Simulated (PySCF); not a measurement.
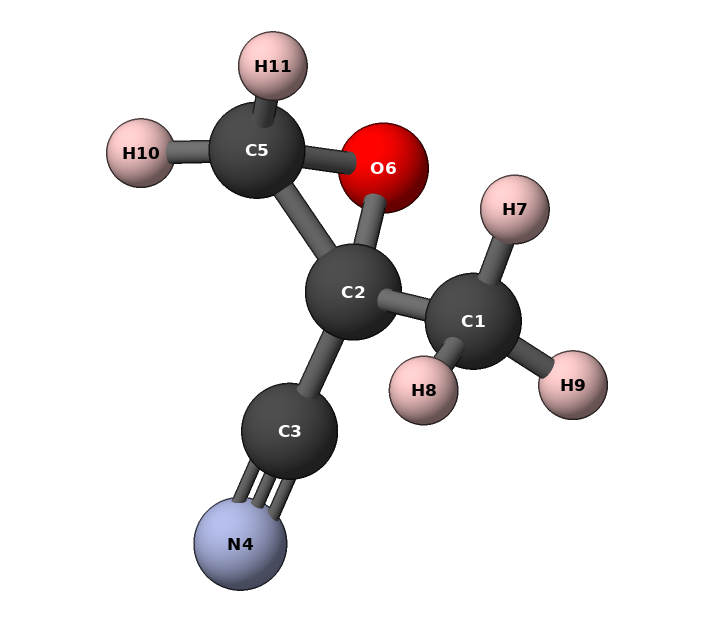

The questions are on isotropic NMR shieldings of the H atoms. The computed structure is the end point of a PBE0-D3(BJ)/def2-SVP optimisation. No frequency run is at hand to confirm it as a minimum. Method: GIAO PBE0/pcSseg-1 NMR shielding, non-relativistic, IEF-PCM chloroform (PySCF 2.14.0).

> Which H atom is the most shielded (lowest chemical shift)?

H7 (30.36 ppm).

> Which H atom is the least shielded (highest chemical shift)?

H10 (28.13 ppm).

> How wide is the range of H shifts?

2.23 ppm.

List the isotropic NMR shieldings of the H atoms.

| atom | σ (ppm) |
| --- | --- |
| H7 | 30.36 |
| H8 | 29.38 |
| H9 | 29.14 |
| H10 | 28.13 |
| H11 | 28.42 |

The PBE0/pcSseg-1 NMR shielding run behind this (11 atoms in its input) took 6.4 s on one thread of Intel Xeon 6975P-C, with a peak memory of 0.66 GiB. The host was shared, so the time is rough.
